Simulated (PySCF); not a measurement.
## Electronic structure of C$_{2}$H$_{11}$NOSi$_{2}$ in real space

```yaml
atoms:
  - { symbol: C, position_ang: [-1.7649, -1.2948, -0.2087] }
  - { symbol: C, position_ang: [-1.5099, 0.1268, 0.2786] }
  - { symbol: Si, position_ang: [-0.0120, 0.9311, -0.5660] }
  - { symbol: N, position_ang: [0.3462, 2.3763, 0.3020] }
  - { symbol: O, position_ang: [1.3081, -0.0073, -0.4464] }
  - { symbol: Si, position_ang: [2.3325, -1.0257, 0.2760] }
  - { symbol: H, position_ang: [-2.5979, -1.7508, 0.3258] }
  - { symbol: H, position_ang: [-1.9985, -1.3001, -1.2714] }
  - { symbol: H, position_ang: [-0.8804, -1.9097, -0.0548] }
  - { symbol: H, position_ang: [-1.3527, 0.1079, 1.3585] }
  - { symbol: H, position_ang: [-2.4049, 0.7264, 0.1074] }
  - { symbol: H, position_ang: [-0.1767, 1.0435, -2.0199] }
  - { symbol: H, position_ang: [-0.3733, 3.0694, 0.4198] }
  - { symbol: H, position_ang: [1.2307, 2.8243, 0.1258] }
  - { symbol: H, position_ang: [2.0007, -1.1584, 1.6951] }
  - { symbol: H, position_ang: [2.1867, -2.3060, -0.4183] }
  - { symbol: H, position_ang: [3.6593, -0.4407, 0.0868] }
```

Geometry: GFN2-xTB.

Level of theory: PBE0/pcSseg-1, SCF density, gas phase, non-relativistic in PySCF 2.14.0.

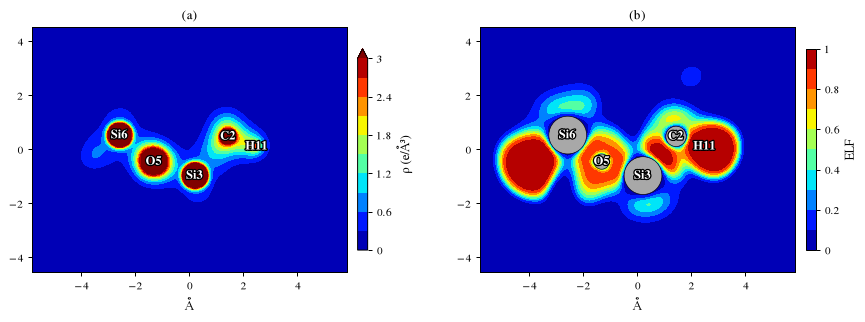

Figure 1. (a) electron density; (b) electron localisation function on the plane of atoms Si3, C2 and H11. Grey discs cover the atomic cores in the ELF map.

Read the bonding off the picture.

- The section cuts through C, Si, O and H sites.
- Si–O (1.61 Å): the density is about 1.2 e/Å³ at the midpoint; the ELF peaks at about 0.85 between the atoms, as expected for a polar covalent bond.
- C–Si (1.90 Å): ρ is about 0.95 e/Å³ halfway; the ELF peaks at about 0.95 between the atoms (localised, covalent bonding).
- C–H (1.09 Å): the density is about 1.9 e/Å³ at the midpoint; the ELF climbs to about 1 towards the hydrogen, as it does in any bond to H (a covalent bond by its length).
- The ELF also peaks beside O5, away from the bonds: lone-pair regions.

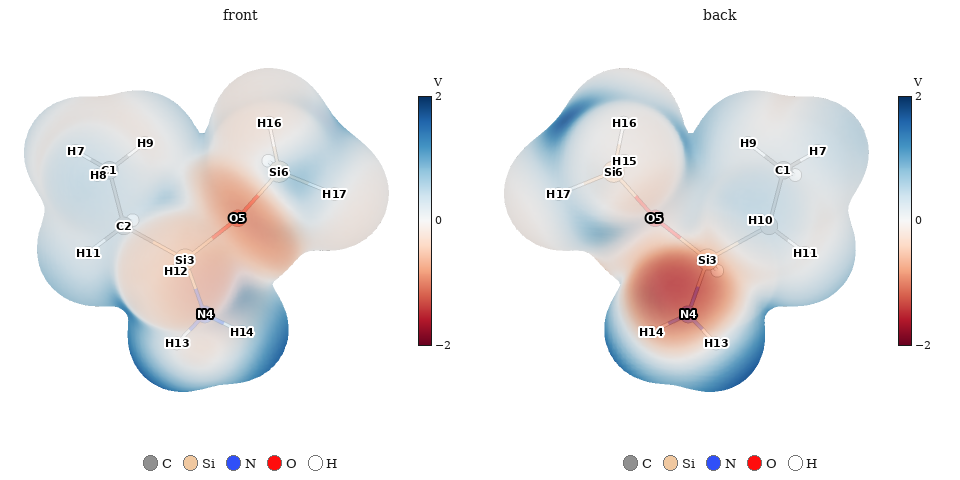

Figure 2. The molecular electrostatic potential painted on the density surface at 0.002 e/bohr³, seen from the front and from behind; the colour scale runs from red (negative) to blue (positive).

Describe the electrostatic potential map.

The most negative region (about −1.4 V, or −32 kcal/mol for a unit charge) lies over N4, the most positive (about +1.6 V, or +37 kcal/mol for a unit charge) over Si6, H13 and H14. N4 is a likely acceptor of a hydrogen bond.

Cost: the PBE0/pcSseg-1 NMR shielding run behind this (17 atoms in its input) took 27 s of wall time on one thread of Arm Neoverse V2, with a peak memory of 0.78 GiB. The host was shared, so the time is rough.
